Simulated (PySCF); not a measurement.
# C3H7ClOSi2 (SMILES O=C(Cl)C=C([SiH3])[SiH3]): what the fields show

```xyz
14

O     1.9125    1.5950   -0.4657
C     2.0894    0.5752    0.1386
Cl    3.7086    0.1766    0.7144
C     1.0913   -0.4104    0.4662
C    -0.1787   -0.2131    0.0767
Si   -1.4997   -1.4995    0.5009
Si   -0.6221    1.3661   -0.8963
H     1.4207   -1.2786    1.0200
H    -0.8777   -2.5960    1.2460
H    -2.0663   -1.9951   -0.7523
H    -2.5212   -0.8464    1.3179
H     0.0413    1.3636   -2.1937
H    -0.4291    2.5449   -0.0616
H    -2.0697    1.2172   -1.1333
```

Geometry: GFN2-xTB.

Theory: PBE0/pcSseg-1, SCF density, gas phase, non-relativistic (PySCF 2.14.0).

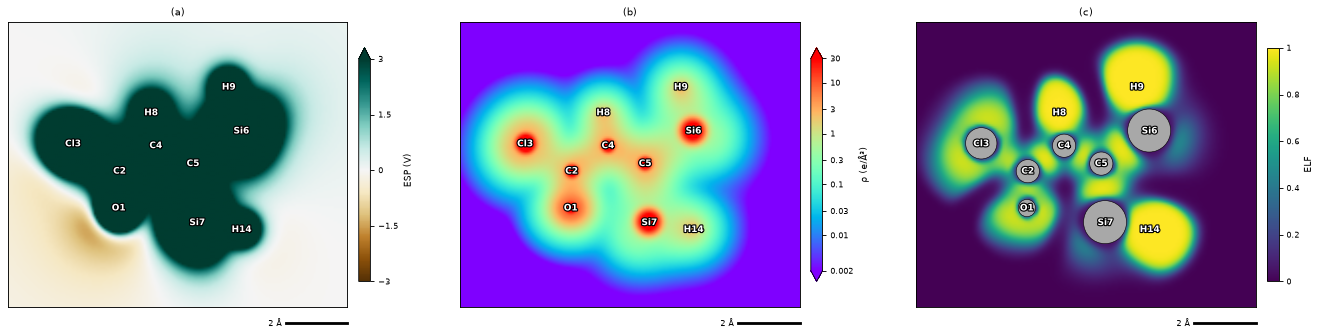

Figure 1. (a) molecular electrostatic potential; (b) total electron density; (c) ELF on the plane of atoms C5, C4 and H8. Grey discs cover the atomic cores in the ELF map.

### Read the bonding off the picture.

- The plane passes through O, C, Cl, Si and H nuclei.
- C–O (1.20 Å): ρ at the midpoint is about 3.4 e/Å³; the ELF peaks at about 0.85 between the atoms: a short, multiple covalent bond.
- C–C (1.34 Å): the density is about 2.2 e/Å³ at the midpoint; the ELF peaks at about 0.90 between the atoms; a short, multiple covalent bond.
- C–Cl (1.76 Å): the density is about 1.4 e/Å³ at the midpoint; the ELF peaks at about 0.90 between the atoms: a covalent bond.
- C–Si (1.89 Å): ρ at the midpoint is about 0.91 e/Å³; the ELF peaks at about 0.95 between the atoms: a shared electron pair.
- C–H (1.08 Å): ρ at the midpoint is about 2.1 e/Å³; the ELF climbs to about 1 towards the hydrogen, as it does in any bond to H (an ordinary covalent bond to hydrogen).
- The ELF also peaks beside O1 and Cl3, away from the bonds: lone-pair regions.
- In this plane, outside the dense part of the molecule, the potential is most negative (−1.5 V) near O1.

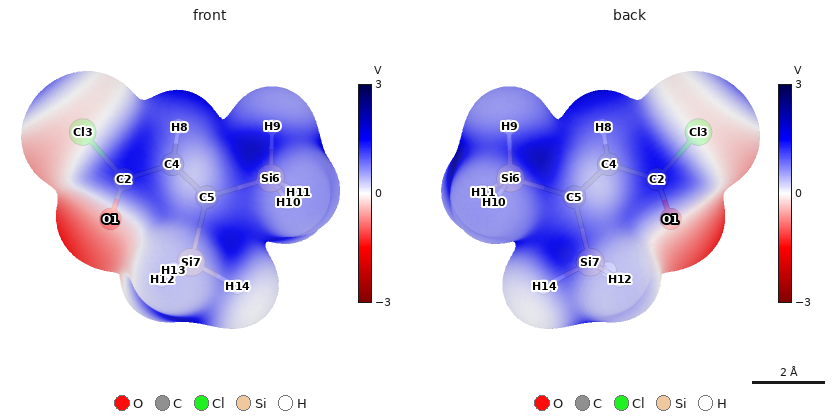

Figure 2. The electrostatic potential painted on the density surface at 0.004 e/bohr³, seen from the front and from behind; red is negative and blue positive.

### Where is the surface potential most negative and most positive?

The most negative region (about −1.3 V) lies over O1, the most positive (about +2.2 V) over Si6. Cl3 shows a σ-hole: about +0.8 V at the tip opposite its bond, against about −0.2 V on its flanks. O1 is a likely acceptor of a hydrogen bond.

### What dipole moment does the calculation give?

Its dipole moment is 2.48 D.

The PBE0/pcSseg-1 NMR shielding run behind this (14 atoms in its input) took 2.2 min (wall time) on one thread (processor not recorded).
